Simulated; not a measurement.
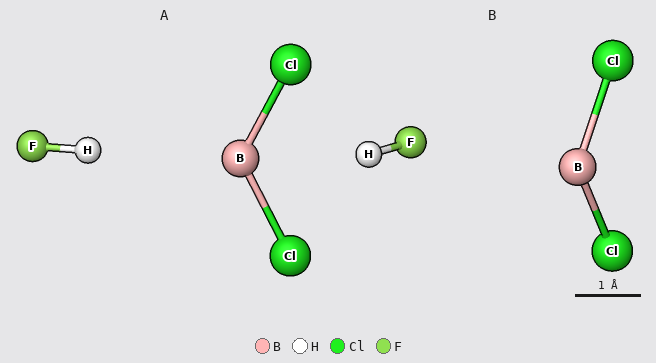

Two geometries of BHCl2F (multiplicity 2), drawn at one scale. One is the start of a relaxation, the other its converged end. The picture is a ball-and-stick view, seen at a tilt.

Theory: UHF/def2-SVP. Settings: collinear spin; force threshold 0.03 eV/Å; at most 50 steps.

Question: Which one is relaxed?

Answer: Structure B is the relaxed one. The run was meant to prepare an end point of a later path (reaction) calculation, from a guessed geometry; whether the relaxed structure still is that end point isn't judged here. The energy falls by 0.068 eV in 26 accepted moves (36 points after the start). Largest force component: 0.38 eV/Å at the start, 0.00061 eV/Å at the end. The line search rejected the trial steps at points 2, 6, 9, 12, 18, 22, 26, 28 and more of the run, counted from 0. The forces were under the threshold at step 29 (counted from 0), but the run went on from there. The F atom moves most after the best rigid fit: 0.79 Å. By element the largest moves are F 0.79 Å, H 0.75 Å, B 0.48 Å, Cl 0.26 Å. Among the contacts that change: B–Cl 1.731 → 1.740 Å, F–H 0.908 → 0.902 Å. Bond angles that change, for instance: Cl–B–Cl 126.5° → 124.2°.

Limits of the set-up: the start holds two separate molecules, 2.4 Å apart at their closest, whose relative position is a soft coordinate and is computed without a dispersion correction; Hartree-Fock leaves out electron correlation.

Time and hardware: the run behind this (5 atoms in its input) took 53 s on one thread of Arm Neoverse V1, with a peak memory of 0.14 GiB. Command: `dft run input.yaml --threads 1 --pin off --max-ram 2048MiB --backend cpu --events-out ev --progress --plain --runs-dir out`. The host was shared with other jobs. The program was a development build.
